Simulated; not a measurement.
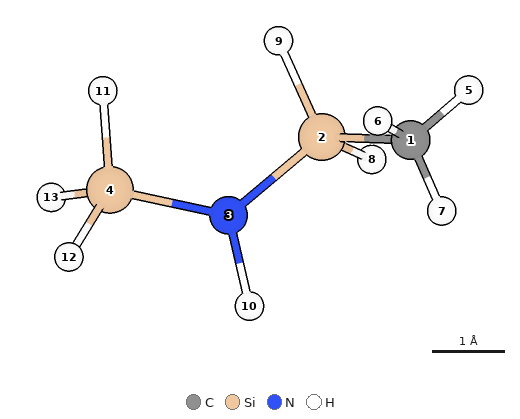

Figure 1. The input geometry (ball-and-stick view, seen at a tilt; atoms are numbered from 1 in the order of the input). Bond lengths as drawn: C–H 1.09 Å, C–Si 1.87 Å, H–N 1.31 Å, H–Si 1.48 to 1.49 Å and N–Si 1.72 to 1.73 Å.

**Single-point calculation, with input and output: CH$_{9}$NSi$_{2}$**

System: CH$_{9}$NSi$_{2}$.
Method: MP2/cc-pVDZ, RHF.

A bond length was changed on purpose from its optimised value.

## The input
```yaml
crystal:
  periodic: [false, false, false]
  atoms:
    - {symbol: C, position_ang: [0.290356, 2.108340, -0.559102]}
    - {symbol: Si, position_ang: [-0.674544, 0.521040, -0.729302]}
    - {symbol: "N", position_ang: [0.073056, -0.808160, 0.086898]}
    - {symbol: Si, position_ang: [-0.512344, -1.699860, 1.440898]}
    - {symbol: H, position_ang: [-0.208844, 2.921440, -1.093602]}
    - {symbol: H, position_ang: [0.387056, 2.395140, 0.490698]}
    - {symbol: H, position_ang: [1.295556, 2.002440, -0.975902]}
    - {symbol: H, position_ang: [-0.823044, 0.214840, -2.181402]}
    - {symbol: H, position_ang: [-2.026844, 0.669540, -0.128602]}
    - {symbol: H, position_ang: [1.189600, -1.253400, -0.443100]}
    - {symbol: H, position_ang: [-1.496244, -0.851860, 2.160098]}
    - {symbol: H, position_ang: [0.616656, -2.043360, 2.348298]}
    - {symbol: H, position_ang: [-1.181744, -2.977960, 1.066398]}
basis:
  gaussian: {orbitals: cc-pVDZ}
correlation: {method: mp2, frozen_orbitals: {C: 1, H: 0, "N": 1, Si: 5}}
accuracy: high
```

Launched with:
```bash
dft run in.yaml --threads 1 --pin off --max-ram 2610MiB --events-out events.jsonl --progress --plain --runs-dir runs
```

## Output
```
Functional definition: HF
  name "HF"
  exchange = exact_x
  correlation = 0
2686 factors; integrals over basis functions are off by at most 3.9e-9 eV
mean field evaluation 1: about -18375.8396 eV, gradient 3.4e1 eV
mean field evaluation 2: about -18375.9154 eV, gradient 3.4e1 eV
mean field evaluation 4: about -18379.0863 eV, gradient 4.0e0 eV
mean field evaluation 8: about -18379.1470 eV, gradient 2.2e-4 eV
mean field -18379.14700696 eV, -675.4211946724 hartree, gradient 2.4e-8 eV, S^2 0.000000; 0 other end points of the search recorded, 0 dependent functions left out
12 core orbitals not correlated: weight in the atoms' cores, before any rotation towards them, 1.000 or more for the frozen orbitals, at most 0.000 for the correlated occupied ones
reference -18379.14700696 eV, -675.4211946724 hartree; 13, 13 occupied and 84, 84 virtual orbitals, 2686 factors
second order -14.44363509 eV of doubles, -0.00000000 eV of singles
Total energy: -18393.59064205 eV, -675.9519884718 hartree
```

## Summary

```json
{"quantity": "outcome", "value": "converged"}
{"quantity": "total energy", "value": "−675.951988 hartree"}
{"quantity": "SCF energy", "value": "−675.421195 hartree"}
{"quantity": "MP2 energy", "value": "−675.951988 hartree"}
{"quantity": "correlation energy", "value": "−0.530794 hartree"}
{"quantity": "basis functions", "value": "109"}
{"quantity": "SCF solution under orbital rotations", "value": "stable"}
{"quantity": "hardware", "value": "1 thread of Intel Xeon @ 2.50GHz (Skylake/Cascade Lake), 16 GiB of memory available, shared host"}
{"quantity": "wall time", "value": "8.4 s"}
{"quantity": "peak memory", "value": "0.39 GiB"}
```
